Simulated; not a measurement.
# 85GeO₂–15Li₂O (mol %) glass: distribution of bond angles

An 85GeO₂–15Li₂O (mol %) glass at 3.76 g/cm³. The cell comes from a melt at 4000 K, run with the pair potential of Pedone and co-workers (2006) and cooled to 300 K at 1000 K/ps. After that cell and atoms were relaxed with PBE, which took the density from 3.60 to 3.76 g/cm³.

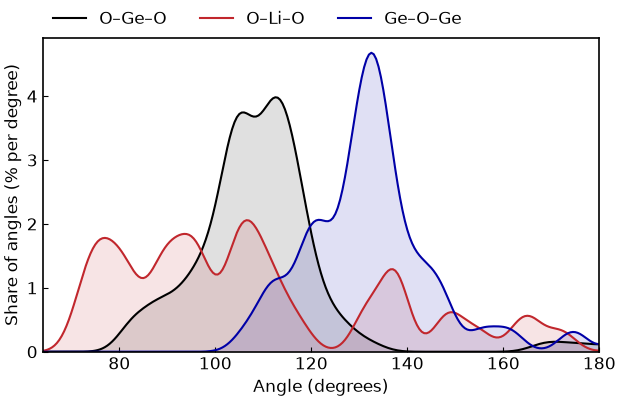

The O–Ge–O angles average 108.8° with a standard deviation of 13.6°; 19 of the 22 Ge atoms have four neighbours and 3 five, counted to 2.4 Å. The O–Li–O angles average 108.1° with a standard deviation of 27.1°; 7 of the 8 Li atoms have four neighbours and 1 three, counted to 2.5 Å. The Ge–O–Ge angles average 132.1° with a standard deviation of 13.0°. The curves are smoothed by 3°.

Values given without a source come from calculations.

The run (cell relaxation, PBE, Li4Ge11O24, 78 atoms, k-mesh 1×1×1, cutoff 420 eV) took 3.1 min on 4 threads of Intel Xeon Platinum 8488C (Sapphire Rapids), shared host.
